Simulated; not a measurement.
## Run report: SiN$_{2}$H$_{4}$OF, geometry relaxation (part 1 of 2)

The run: geometry relaxation of SiN$_{2}$H$_{4}$OF, multiplicity 2. Method and program: wB97X-V/def2-SVP, UKS.

Figures and captions count atoms from 1; the log counts them from 0 in places.

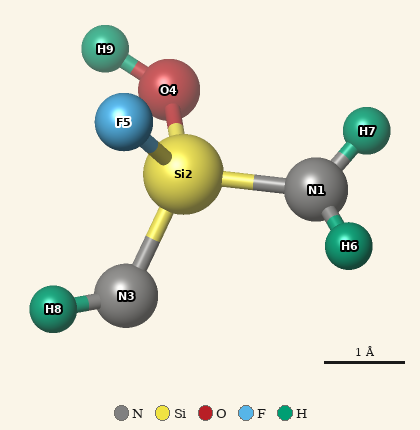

Figure 1. The structure as given in the input (ball-and-stick view, seen at a tilt; atoms are numbered from 1 in the order of the input). Bond lengths as drawn: F–Si 1.60 Å, H–N 1.00 to 1.01 Å, H–O 0.96 Å, N–Si 1.68 to 1.69 Å and O–Si 1.64 Å.

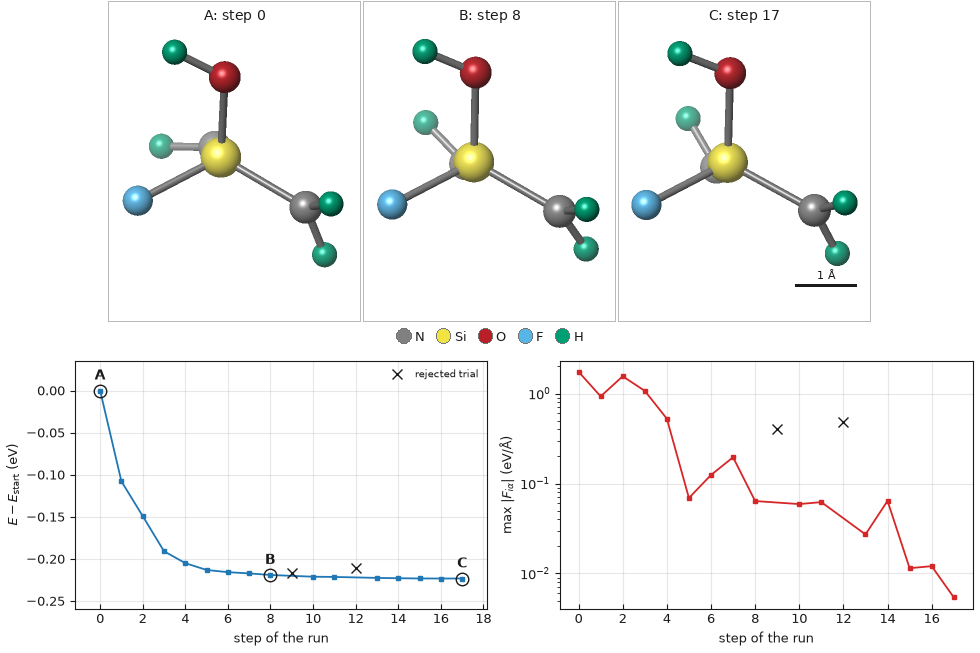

Figure 2. Frames of the relaxation (ball-and-stick view, seen at a tilt) above the curves, on which the letters mark them (the first geometry is step 0 here and step 1 in the log).

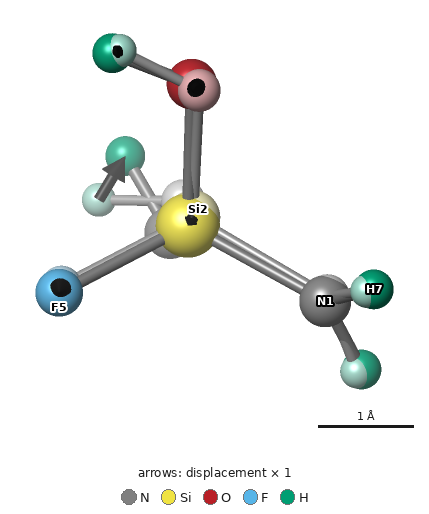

Figure 3. Start (faint) and end (solid) with the displacements as black arrows, at true length (ball-and-stick view, seen at a tilt). The two geometries are laid on each other by the best rigid fit. The largest move after the best rigid fit is that of H8, 0.54 Å. By element the largest moves are H 0.54 Å, N 0.36 Å, F 0.26 Å, O 0.21 Å, Si 0.11 Å. Among the contacts that change: Si2–N3 1.695 → 1.751 Å, Si2–F5 1.605 → 1.631 Å, N3–H8 1.005 → 1.028 Å, Si2–O4 1.637 → 1.654 Å. Among the angles that change: Si2–N3–H8 121.3° → 114.8°, N1–Si2–O4 103.8° → 108.1°, N1–Si2–N3 109.0° → 106.3°. After 17 geometry steps the energy has fallen by 0.223 eV. Largest force component: 1.7 eV/Å at the start, 0.0054 eV/Å at the end. The line search rejected the trial steps at points 9, 12 (counted from 0) and went back. (Atoms are counted from 1 in the order of the input.)

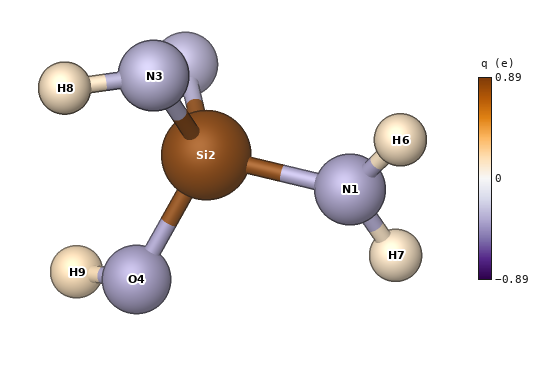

Figure 4. Mulliken charges, as the colour of each atom (ball-and-stick view, seen at a tilt; atoms are numbered from 1 in the order of the input). By element: N −0.38 to −0.32, Si +0.85, O −0.41, F −0.36 and H +0.14 to +0.19 e.

These pictures come from the run below.

The input
```yaml
crystal:
  periodic: [false, false, false]
  atoms:
    - {symbol: N, position_ang: [-0.415800, 1.495400, -0.024800]}
    - {symbol: Si, position_ang: [0.063400, -0.096400, -0.298300]}
    - {symbol: "N", position_ang: [-0.488700, -1.065100, 0.977800]}
    - {symbol: O, position_ang: [1.671000, 0.022600, -0.585100]}
    - {symbol: F, position_ang: [-0.553900, -0.827100, -1.586600]}
    - {symbol: H, position_ang: [-1.328300, 1.723100, 0.327300]}
    - {symbol: H, position_ang: [0.046600, 2.272000, -0.464100]}
    - {symbol: H, position_ang: [-0.741200, -2.027100, 0.831100]}
    - {symbol: H, position_ang: [2.068800, -0.674900, -1.106900]}
basis:
  gaussian:
    orbitals: def2-SVP
magnetization:
  spin_polarized: true
  initial_magnetization: 1
hamiltonian:
  xc: {name: wB97X-V}
relax: {}
```

Launched with:
```bash
dft run job.yaml --threads 1 --pin off --max-ram 3480MiB --events-out events.jsonl --progress --plain --runs-dir runs
```

What the program printed
```
The last accepted step is kept in runs//last_step.txt (removed where the run ends without a failure and the disk answers)
Functional definition: wB97X-V
  name "wB97X-V"
  parameter omega = 0.3/bohr
  parameter cx = 0.167
  parameter cx1 = 0.603
  parameter cx2 = 1.194
  parameter css0 = 0.556
  parameter css1 = -0.257
  parameter cos0 = 1.219
  parameter cos1 = -1.850
  parameter b = 6.0
  parameter c = 0.01
  exchange = spin_sum(e_x_unif_sr(omega)*poly(b97_u_x, 1 - cx, cx1, cx2)) + cx*exact_x_sr(omega) + exact_x_lr(omega)
  correlation = spin_sum(e_c_pw_same_spin*poly(b97_u_same, css0, css1))
      + integral(e_c_pw_opposite_spin*poly(b97_u_opposite, cos0, cos1)) + vv10(b, c)
979 factors; integrals over basis functions are off by at most 3.6e-4 eV
291 factors; integrals over basis functions are off by at most 4.8e-7 eV
mean field evaluation 1: about -15669.7898 eV, gradient 4.3e1 eV
mean field evaluation 2: about -15671.6843 eV, gradient 3.8e1 eV
mean field evaluation 4: about -15676.5011 eV, gradient 1.3e0 eV
mean field evaluation 8: about -15676.5201 eV, gradient 5.7e-2 eV
mean field evaluation 16: about -15676.5205 eV, gradient 4.5e-3 eV
mean field evaluation 32: about -15676.1558 eV, gradient 3.9e0 eV
mean field -15676.52045544 eV, -576.1015008103 hartree, gradient 7.0e-6 eV, S^2 0.752285; 2 other end points of the search recorded, 0 dependent functions left out
the calculation of the forces begins
reference -15676.52045396 eV, -576.1015007558 hartree; 25, 24 occupied and 69, 70 virtual orbitals, 979 factors
relax step   1: F+E_penalty+E_count = -15676.52045544 eV  Δ(F+E_penalty+E_count) = +0.000e0 eV  max|allowed force component| = 1.745e0 eV/Å  Δτ_max = 0.0000 Å  (68 SCF iters, accepted)
these checks for a lower state are left out or cut short: starts, cluster_reference, orbital_swaps, neighbouring_geometries, increment
979 factors; integrals over basis functions are off by at most 3.7e-4 eV
291 factors; integrals over basis functions are off by at most 4.8e-7 eV
mean field -15676.62830670 eV, -576.1054642708 hartree, gradient 1.4e-5 eV, S^2 0.752389; 0 other end points of the search recorded, 0 dependent functions left out
[... from here on the field's lines of each further geometry are left out, up to the last ...]
relax step   2: F+E_penalty+E_count = -15676.62830670 eV  Δ(F+E_penalty+E_count) = -1.079e-1 eV  max|allowed force component| = 9.305e-1 eV/Å  Δτ_max = 0.0704 Å  (56 SCF iters, accepted)
relax step   3: F+E_penalty+E_count = -15676.66953481 eV  Δ(F+E_penalty+E_count) = -4.123e-2 eV  max|allowed force component| = 1.556e0 eV/Å  Δτ_max = 0.1962 Å  (60 SCF iters, accepted)
relax step   4: F+E_penalty+E_count = -15676.71129365 eV  Δ(F+E_penalty+E_count) = -4.176e-2 eV  max|allowed force component| = 1.070e0 eV/Å  Δτ_max = 0.2000 Å  (49 SCF iters, accepted)
relax step   5: F+E_penalty+E_count = -15676.72547683 eV  Δ(F+E_penalty+E_count) = -1.418e-2 eV  max|allowed force component| = 5.251e-1 eV/Å  Δτ_max = 0.0716 Å  (56 SCF iters, accepted)
relax step   6: F+E_penalty+E_count = -15676.73356886 eV  Δ(F+E_penalty+E_count) = -8.092e-3 eV  max|allowed force component| = 6.903e-2 eV/Å  Δτ_max = 0.0291 Å  (40 SCF iters, accepted)
relax step   7: F+E_penalty+E_count = -15676.73620551 eV  Δ(F+E_penalty+E_count) = -2.637e-3 eV  max|allowed force component| = 1.245e-1 eV/Å  Δτ_max = 0.0405 Å  (59 SCF iters, accepted)
relax step   8: F+E_penalty+E_count = -15676.73766707 eV  Δ(F+E_penalty+E_count) = -1.462e-3 eV  max|allowed force component| = 1.957e-1 eV/Å  Δτ_max = 0.0903 Å  (47 SCF iters, accepted)
relax step   9: F+E_penalty+E_count = -15676.73953520 eV  Δ(F+E_penalty+E_count) = -1.868e-3 eV  max|allowed force component| = 6.384e-2 eV/Å  Δτ_max = 0.0090 Å  (55 SCF iters, accepted)
relax step  10: F+E_penalty+E_count = -15676.73683970 eV  Δ(F+E_penalty+E_count) = +2.696e-3 eV  max|allowed force component| = 4.074e-1 eV/Å  Δτ_max = 0.0886 Å  (58 SCF iters, rejected (line search))
relax step  11: F+E_penalty+E_count = -15676.74159450 eV  Δ(F+E_penalty+E_count) = -2.059e-3 eV  max|allowed force component| = 5.908e-2 eV/Å  Δτ_max = 0.0442 Å  (58 SCF iters, accepted)
relax step  12: F+E_penalty+E_count = -15676.74186426 eV  Δ(F+E_penalty+E_count) = -2.698e-4 eV  max|allowed force component| = 6.211e-2 eV/Å  Δτ_max = 0.0659 Å  (48 SCF iters, accepted)
relax step  13: F+E_penalty+E_count = -15676.73183891 eV  Δ(F+E_penalty+E_count) = +1.003e-2 eV  max|allowed force component| = 4.785e-1 eV/Å  Δτ_max = 0.1444 Å  (44 SCF iters, rejected (line search))
relax step  14: F+E_penalty+E_count = -15676.74300514 eV  Δ(F+E_penalty+E_count) = -1.141e-3 eV  max|allowed force component| = 2.718e-2 eV/Å  Δτ_max = 0.0504 Å  (48 SCF iters, accepted)
relax step  15: F+E_penalty+E_count = -15676.74338920 eV  Δ(F+E_penalty+E_count) = -3.841e-4 eV  max|allowed force component| = 6.409e-2 eV/Å  Δτ_max = 0.0301 Å  (47 SCF iters, accepted)
relax step  16: F+E_penalty+E_count = -15676.74369641 eV  Δ(F+E_penalty+E_count) = -3.072e-4 eV  max|allowed force component| = 1.145e-2 eV/Å  Δτ_max = 0.0090 Å  (40 SCF iters, accepted)
relax step  17: F+E_penalty+E_count = -15676.74372224 eV  Δ(F+E_penalty+E_count) = -2.584e-5 eV  max|allowed force component| = 1.206e-2 eV/Å  Δτ_max = 0.0078 Å  (40 SCF iters, accepted)
the calculation of the forces begins
reference -15676.74373026 eV, -576.1097060084 hartree; 25, 24 occupied and 69, 70 virtual orbitals, 979 factors
relax step  18: F+E_penalty+E_count = -15676.74373173 eV  Δ(F+E_penalty+E_count) = -9.488e-6 eV  max|allowed force component| = 5.436e-3 eV/Å  Δτ_max = 0.0039 Å  (38 SCF iters, accepted)
979 factors; integrals over basis functions are off by at most 5.4e-4 eV
291 factors; integrals over basis functions are off by at most 4.7e-7 eV
mean field evaluation 160: about -15676.7428 eV, gradient 1.9e-1 eV
mean field -15676.74373173 eV, -576.1097060626 hartree, gradient 2.3e-5 eV, S^2 0.752738; 3 other end points of the search recorded, 0 dependent functions left out
the calculation of the forces begins
reference -15676.74373026 eV, -576.1097060084 hartree; 25, 24 occupied and 69, 70 virtual orbitals, 979 factors
Total energy: -15676.74373026 eV, -576.1097060084 hartree
Atom 0 at    -0.453063     1.502195    -0.063061 Å, force     0.001631     0.002441     0.000832 eV/Å
Atom 1 at    -0.004504    -0.095275    -0.385720 Å, force    -0.000841    -0.002700    -0.001317 eV/Å
Atom 2 at    -0.803861    -1.082581     0.819433 Å, force     0.005436    -0.004885    -0.000428 eV/Å
Atom 3 at     1.645945    -0.155434    -0.480084 Å, force    -0.002133    -0.000118     0.000152 eV/Å
Atom 4 at    -0.530934    -0.700648    -1.806064 Å, force    -0.000163     0.000048     0.001298 eV/Å
Atom 5 at    -1.318997     1.731070     0.410285 Å, force     0.000667     0.000376    -0.000323 eV/Å
Atom 6 at     0.059998     2.308616    -0.397905 Å, force    -0.001614    -0.001064     0.000374 eV/Å
Atom 7 at    -0.282449    -1.921301     1.105701 Å, force    -0.004135     0.005380    -0.000974 eV/Å
Atom 8 at     2.009765    -0.764140    -1.132186 Å, force     0.001152     0.000522     0.000386 eV/Å
Dipole moment:     0.241148     0.061903     0.014541 e Å
```

Trajectory as extended XYZ (Å, eV, eV/Å), 18 frames, from step=1 to step=18
```
9
Properties=species:S:1:pos:R:3:forces:R:3 step=1 energy=-15676.52045
N    -0.4158    1.4954   -0.0248   -0.1358  -0.1588   0.0195
Si    0.0634   -0.0964   -0.2983    0.5464   1.0274  -0.4254
N    -0.4887   -1.0651    0.9778   -0.3366   0.1048   1.7453
O     1.6710    0.0226   -0.5851    0.4676  -0.0183   0.2367
F    -0.5539   -0.8271   -1.5866   -0.5168  -0.3317  -1.1799
H    -1.3283    1.7231    0.3273   -0.3479   0.1644   0.2509
H     0.0466    2.2720   -0.4641    0.1769   0.2826  -0.2236
H    -0.7412   -2.0271    0.8311   -0.0037  -0.8670  -0.2674
H     2.0688   -0.6749   -1.1069    0.1499  -0.2035  -0.1561
9
Properties=species:S:1:pos:R:3:forces:R:3 step=2 energy=-15676.62831
N    -0.4263    1.5086   -0.0348   -0.1812  -0.0185  -0.0152
Si    0.0519   -0.0882   -0.3129    0.3203   0.5573  -0.2711
N    -0.5090   -1.0629    0.9890   -0.3575  -0.2536   0.9305
O     1.6753   -0.0022   -0.5662    0.2386  -0.1282   0.1102
F    -0.5678   -0.7980   -1.6304   -0.2499  -0.1219  -0.5782
H    -1.3299    1.7460    0.3549    0.0066   0.0412   0.0915
H     0.0350    2.2881   -0.4852    0.0163   0.0516  -0.0747
H    -0.6803   -2.0610    0.8408    0.1766  -0.0865  -0.1552
H     2.0729   -0.7080   -1.0849    0.0302  -0.0414  -0.0377
9
Properties=species:S:1:pos:R:3:forces:R:3 step=3 energy=-15676.66954
N    -0.4473    1.5339   -0.0579   -0.2064   0.1195   0.0232
Si    0.0192   -0.0694   -0.3392    0.1446  -0.1021  -0.0904
N    -0.5841   -1.0509    0.9926    0.0139  -1.4333  -0.2878
O     1.6706   -0.0686   -0.5102   -0.2268  -0.1251  -0.0527
F    -0.5931   -0.7300   -1.7132    0.1439   0.1139   0.2796
H    -1.3115    1.7905    0.4216    0.3477  -0.1191  -0.1386
H     0.0001    2.3106   -0.5379   -0.1111  -0.0937   0.0704
H    -0.4893   -2.1061    0.8398   -0.0413   1.5559   0.1587
H     2.0574   -0.7875   -1.0252   -0.0644   0.0840   0.0376
```

Cost: the run behind this (9 atoms in its input) took 6.4 min (wall time) on one thread of Arm Neoverse V2. The host was shared, and the program was a development build.
